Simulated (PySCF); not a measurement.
## A study: C$_{5}$H$_{5}$, charge +1, SMILES `C1=C[CH+]C=C1`

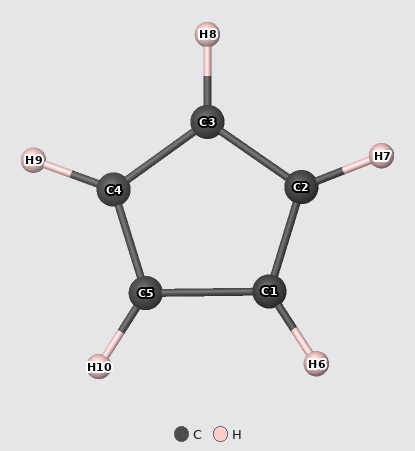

The molecule, with its atoms numbered as below. No frequency check shows the geometry to be a minimum.

Geometry (Å), atoms numbered from 1:

```
C1      -0.7776    0.9374    0.0000
C2      -1.1795   -0.3500    0.0000
C3       0.0004   -1.1715    0.0000
C4       1.1796   -0.3493    0.0000
C5       0.7770    0.9379    0.0000
H6      -1.3665    1.8392    0.0000
H7      -2.1865   -0.7264    0.0000
H8       0.0008   -2.2546    0.0000
H9       2.1869   -0.7251    0.0000
H10      1.3653    1.8400    0.0000
```

### 1. Excited states

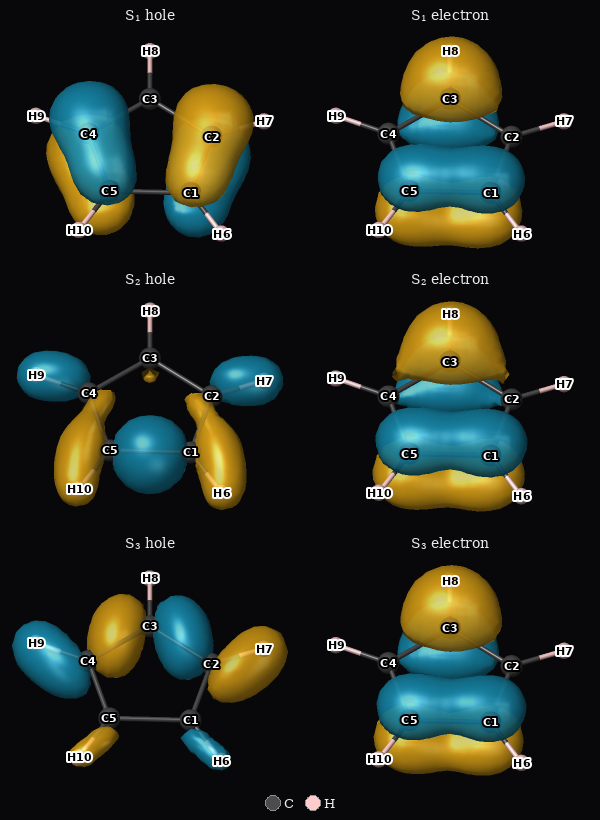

Leading natural transition orbitals (TDA singlet states).

Computed with PySCF, CAM-B3LYP/def2-SVPD, geometry: GFN2-xTB. This is a single-reference result, which may miss multireference character in this system.

Q: Describe these excited states.

A: By state:
- S₁: 1.00 eV (1236 nm), f = 0.004, π → π*; the leading pair carries 99 %; hole on C2 and C4 (26 % each), C1 and C5 (18 % each) and C3 (5 %), electron on C3 (36 %), C1 and C5 (21 % each) and C2 and C4 (7 % each); their centroids lie 0.2 Å apart.
- S₂: 4.30 eV (289 nm), f = 0.000 (dark), σ → π*; the leading pair carries 100 %; hole on C1 and C5 (28 % each), C2 and C4 (10 % each) and H6, H7, H9 and H10 (6 % each), electron on C3 (33 %), C1 and C5 (22 % each) and C2 and C4 (7 % each); their centroids lie 0.6 Å apart.
- S₃: 4.76 eV (260 nm), f = 0.000 (dark), σ → π*; the leading pair carries 100 %; hole on C3 (26 %), C2 and C4 (21 % each) and H7 and H9 (8 % each), electron on C3 (38 %), C1 and C5 (20 % each) and C2 and C4 (7 % each); their centroids lie 0.3 Å apart.

### 2. Magnetic shielding

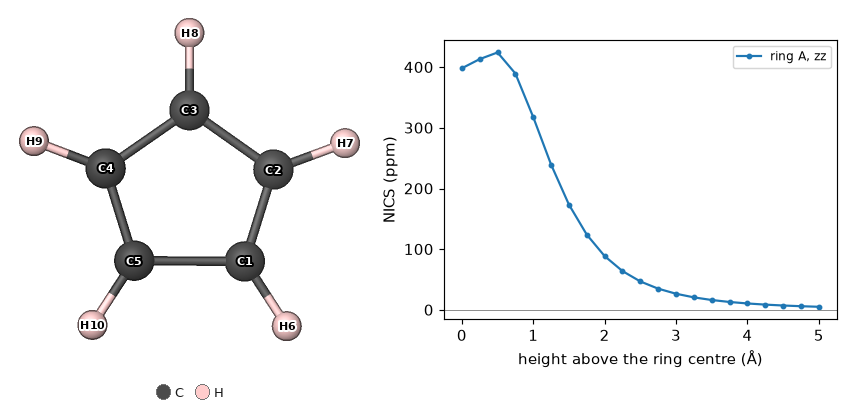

GIAO NICS scans along the ring normals; ring A: 5-membered ring C1/C2/C3/C4/C5.

PySCF calculation, B3LYP/6-311G**, gas phase; geometry: GFN2-xTB. This is a single-reference result, which may miss multireference character in this system.

Q: Read the scans.

A: Ring A is strongly paratropic (antiaromatic): NICSzz reaches +424.4 ppm at 0.50 Å; NICS(0) = +132.4, NICS(1) = +104.0, NICS(1)zz = +317.9 ppm.

Q: What absolute proton shieldings does the same calculation give?

A: From 27.3 ppm (H8) to 32.1 ppm (H7 and H9).

### 3. The π system

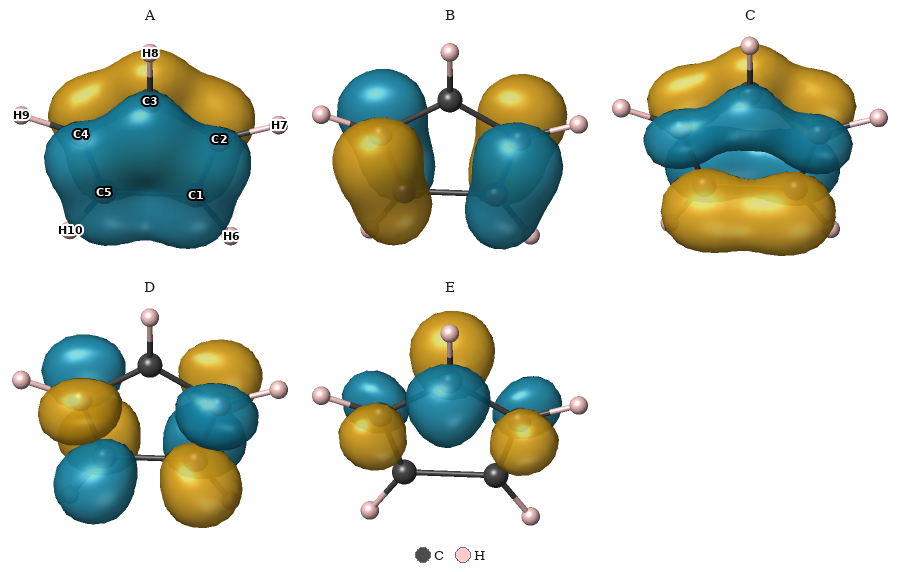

Natural orbitals of the π active space, CASSCF(4,5), singlet state, in order of falling occupation.

Method: def2-SVP basis; geometry: GFN2-xTB; program: PySCF.

Q: What are the natural occupation numbers?

A: A 1.92, B 1.88, C 0.13, D 0.06, E 0.01.

Q: How multiconfigurational is the state?

A: The leading determinant weighs 0.90; the effective number of unpaired electrons, Σ n²(2−n)², is 0.15; the most occupied of the weakly occupied orbitals holds 0.13 e, as in an ordinary closed-shell π system. The active space lowers the energy by 1.64 eV against Hartree–Fock.

Q: Where does the lowest triplet lie relative to the singlet, at this geometry and within this active space?

A: 0.10 eV above it by strongly contracted NEVPT2 (+0.31 eV by CASSCF); a small basis tends to put such gaps a few tenths of an eV too high. This is a vertical energy for π states alone; a state that uses lone pairs or σ orbitals may lie lower.

The PySCF runs shown took 6.6 min, 23 s and 31 s on 1 thread of Arm Neoverse V2, on a shared host.
